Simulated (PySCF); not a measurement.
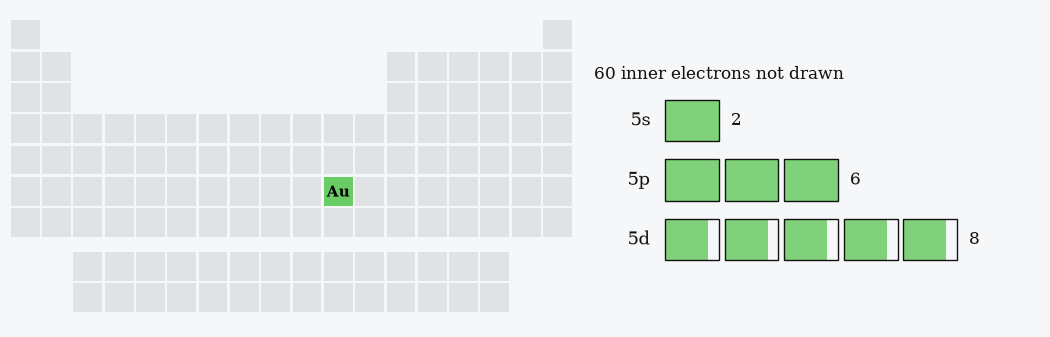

Left, the place of gold in the periodic table; right, the outer shells of the nominal configuration: a box for each of the 2l + 1 orbitals, shaded by the share of the shell that is filled, with the electron count at the right.

**Atomic calculation for Au³⁺**

- system: Au³⁺, configuration 1s2 2s2 2p6 3s2 3p6 3d10 4s2 4p6 4d10 4f14 5s2 5p6 5d8, multiplicity 3.
- method: unrestricted HF, aug-cc-pwCVDZ-PP with ECP60, scalar-relativistic core potential (PySCF)

**Summary**

| quantity | value |
| --- | --- |
| outcome | converged |
| total energy (valence electrons, under a core potential) | −132.667953 hartree |
| ⟨S²⟩ | 2.003 |
| ⟨L²⟩ | 12.04 |
| static polarisability | 5.52 bohr³ |
| C₆ of the like pair | 31.5 hartree bohr⁶ |
| SCF iterations | 6 |
| hardware | 1 CPU thread, shared host |
| CPU time | 6.8 s (integrals apart) |

**Input**
```python
from pyscf import gto, scf, dft, mp, cc
mol = gto.M(atom="Au 0 0 0", charge=3, spin=2, symmetry="D2h",
            basis="aug-cc-pwCVDZ-PP",
            ecp="aug-cc-pwCVDZ-PP")
mf = scf.UHF(mol)
mf.irrep_nelec = {'Ag': (3, 1), 'B1g': (1, 1), 'B2g': (1, 1), 'B3g': (1, 1), 'B1u': (1, 1), 'B2u': (1, 1), 'B3u': (1, 1)}
mf.kernel()
```

The script is an equivalent of what the driver set up; the driver started from orbitals of its own, so the log can be shorter than this script's would be, and it computed the properties (radii, ⟨L²⟩, response) afterwards. It held the occupations shell by shell, which the script's counts by irreducible representation don't always enforce.

**The program's output (extracts)**
```
damping factor = 0
level_shift factor = 0
DIIS = <class 'pyscf.scf.diis.CDIIS'>
diis_start_cycle = 1
diis_space = 10
diis_damp = 0
SCF conv_tol = 1e-09
SCF conv_tol_grad = None
number electrons alpha = 9  beta = 7
cycle= 1 E= -132.667770026543  delta_E= -0.00702  |g|= 0.0284  |ddm|= 0.036
cycle= 2 E= -132.667946703256  delta_E= -0.000177  |g|= 0.00489  |ddm|= 0.00653
cycle= 3 E= -132.667952831294  delta_E= -6.13e-06  |g|= 0.00045  |ddm|= 0.00224
cycle= 4 E= -132.667952930746  delta_E= -9.95e-08  |g|= 0.000143  |ddm|= 0.00043
cycle= 5 E= -132.667952940752  delta_E= -1e-08  |g|= 1.44e-05  |ddm|= 0.000168
cycle= 6 E= -132.667952940844  delta_E= -9.15e-11  |g|= 1.09e-06  |ddm|= 2.26e-05
converged SCF energy = -132.667952940844  <S^2> = 2.0028415  2S+1 = 3.0018938
```

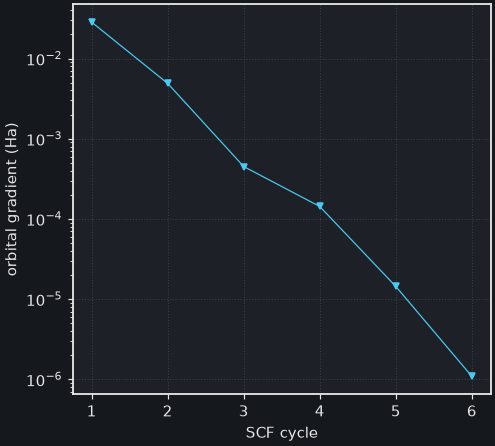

Convergence: orbital gradient against the SCF cycle. The residual falls at every step. It goes from 0.028 to 1.1×10⁻⁶ in 6 steps.

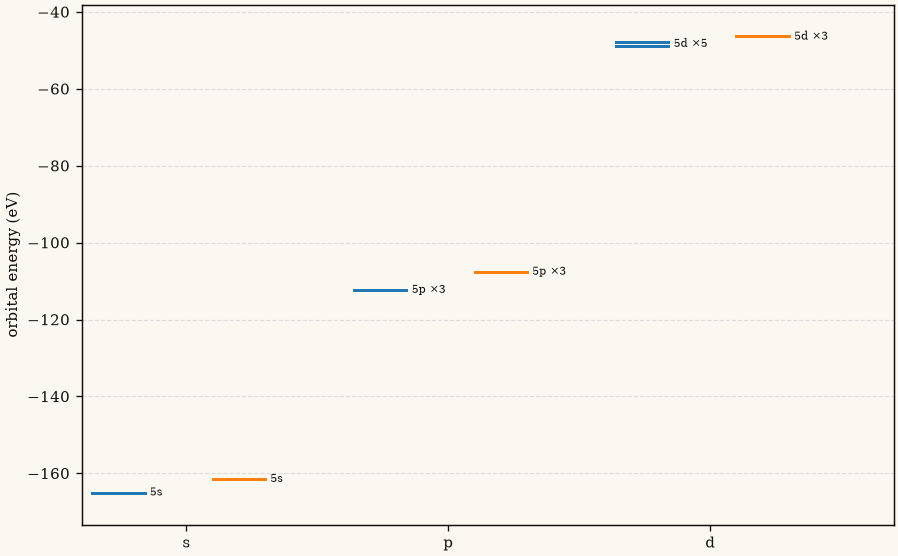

Orbital energies of the mean field, from the top down to −165.0 eV, by angular momentum, α spin at the left of each column and β at the right; ×n counts the orbitals under one label. The highest filled orbital is 5d β at −46.4 eV, the lowest empty one d β at −29.5 eV.

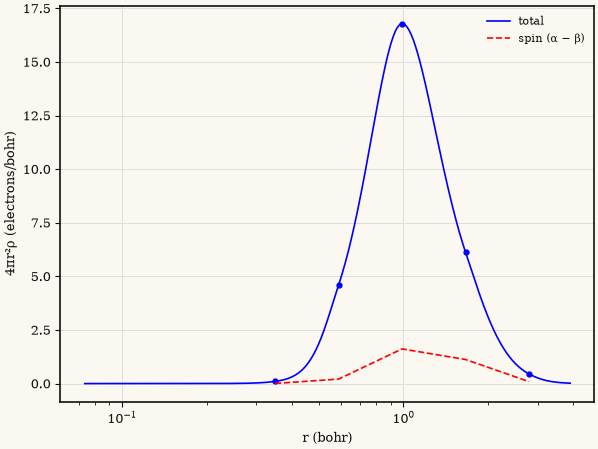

Spherically averaged radial density 4πr²ρ of the mean field (valence electrons alone, under a core potential) and its spin part; markers are the stored points, which are sparse, and the line is a monotone interpolation between them. The largest stored value is 16.8 electrons/bohr at r = 0.99 bohr. Root-mean-square radii of the shells: 5s 1.00, 5p 1.14, 5d 1.54 bohr.
